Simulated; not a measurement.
# Into the barrier: Ir/BeO/Ir

The density of states of Ir/BeO/Ir, layer by layer along the current (PBE). Dotted lines bound the barrier, the dashed one is the Fermi level; the scale's end colour stands for higher values too. The parts are Ir fcc (111), BeO wurtzite (0001) and Ir fcc (111). To fit on one net, parts of the stack are strained in the plane by up to 1.0 %. Spin–orbit coupling is left out. The stack stands between vacuum, so its outermost layers are free surfaces.

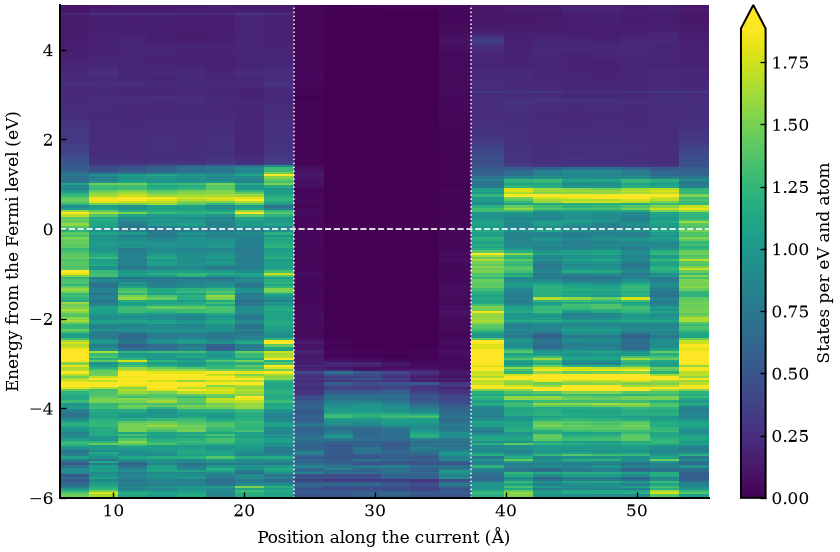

Within 0.15 eV of the Fermi level the layers inside the left electrode have about 0.86 states per eV and atom and those inside the right one about 0.88; the barrier's first layer has 0.035 (Be/O), its last one 0.036 (Be/O), and those between them 0.00013 to 0.0019. States of a metal reach a little way into an insulator beside it; here few of them are left in the middle.

Values given without a source come from calculations.

The run (SCF, transmission and DOS, PBE, Be3Ir8O3, 28 atoms, k-mesh 12×12×1, cutoff 420 eV) took 2.5 min on 4 threads of Arm Neoverse V1, shared host.
